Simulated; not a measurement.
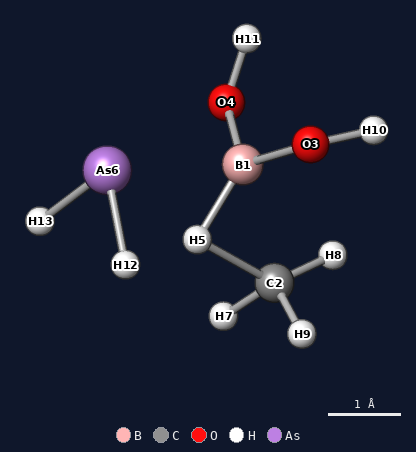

This is the input geometry for a constrained relaxation of CH8AsBO2. A ball-and-stick model, seen at a tilt.

The reaction that was planned forms B1–As6, C2–H5 and breaks B1–C2, H5–As6 (atoms numbered from 1 in input order).

The calculation used RKS PBE0-D4/def2-SVP.

Input file:
```yaml
crystal:
  periodic: [false, false, false]
  atoms:
    - {symbol: B, position_ang: [-0.401400, 0.008200, -0.432200]}
    - {symbol: C, position_ang: [0.074400, -0.891100, 1.162800]}
    - {symbol: O, position_ang: [-0.103900, -0.829400, -1.524200]}
    - {symbol: O, position_ang: [-1.703800, 0.495300, -0.186000]}
    - {symbol: H, position_ang: [0.474800, 0.307900, 0.374800]}
    - {symbol: As, position_ang: [0.976400, 1.779600, -0.943000]}
    - {symbol: H, position_ang: [0.082800, -0.336600, 2.096000]}
    - {symbol: H, position_ang: [-0.785800, -1.550100, 1.177000]}
    - {symbol: H, position_ang: [0.979800, -1.477300, 1.050700]}
    - {symbol: H, position_ang: [-0.647400, -1.612300, -1.606700]}
    - {symbol: H, position_ang: [-2.258300, 0.481900, -0.963200]}
    - {symbol: H, position_ang: [2.302200, 1.140300, -0.603200]}
    - {symbol: H, position_ang: [1.010200, 2.483700, 0.397100]}
basis:
  gaussian: {orbitals: def2-SVP}
hamiltonian: {xc: pbe0, dispersion: d4}
relax: {f_tol: 0.04, max_steps: 150, escape_saddle: false, constraints: [{distance: [0, 5]}, {distance: [1, 4]}, {distance: [0, 1]}, {distance: [4, 5]}]}
```

Command:
```bash
dft run in.yaml --threads 8 --pin off --events-out ev --progress --plain --max-ram 19148MiB
```

Question: Where does the constrained relaxation end?

Answer: Over 8 accepted moves (9 points after the start) the energy falls by 19.8 kJ/mol. The largest force component left free by the constraints goes from 1.2 to 0.026 eV/Å. The line search rejected the trial step at point 7 of the run, counted from 0. The largest move after the best rigid fit is that of H11, 0.35 Å. By element the largest moves are H 0.35 Å, O 0.17 Å, As 0.11 Å, B 0.08 Å, C 0.02 Å. Near-neighbour distances that change, for instance: B1–H5 1.228 → 1.332 Å, C2–H8 1.084 → 1.099 Å, As6–H12 1.511 → 1.524 Å, As6–H13 1.514 → 1.527 Å. Among the angles between lasting bonds that change: B1–O3–H10 115.7° → 110.5°, H12–As6–H13 88.7° → 92.9°, O3–B1–H5 120.3° → 117.8°. Among other motions, groups turn about B1–O4 by about 35°. Cost: 17 s on 8 threads of Arm Neoverse V1 (shared host).

The structure at the end:

```xyz
13

B    -0.3961   -0.0692   -0.4484
C     0.0794   -0.8952    1.1859
O    -0.0334   -0.9284   -1.4886
O    -1.7138    0.3268   -0.1909
H     0.5501    0.2911    0.4177
As    0.8655    1.7974   -0.9187
H     0.0190   -0.3417    2.1319
H    -0.8293   -1.5011    1.0664
H     0.9856   -1.5075    1.1156
H    -0.6649   -1.6518   -1.5635
H    -2.0885    0.7921   -0.9453
H     2.2754    1.2278   -0.8164
H     0.9513    2.4598    0.4544
```

The end point in the same view:

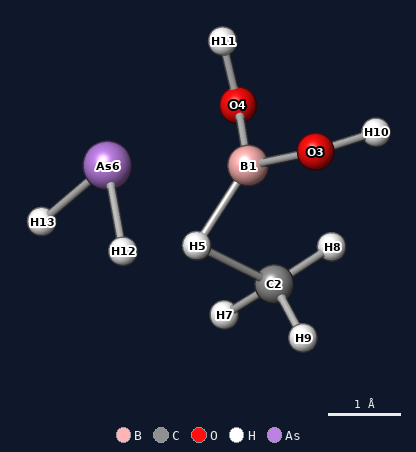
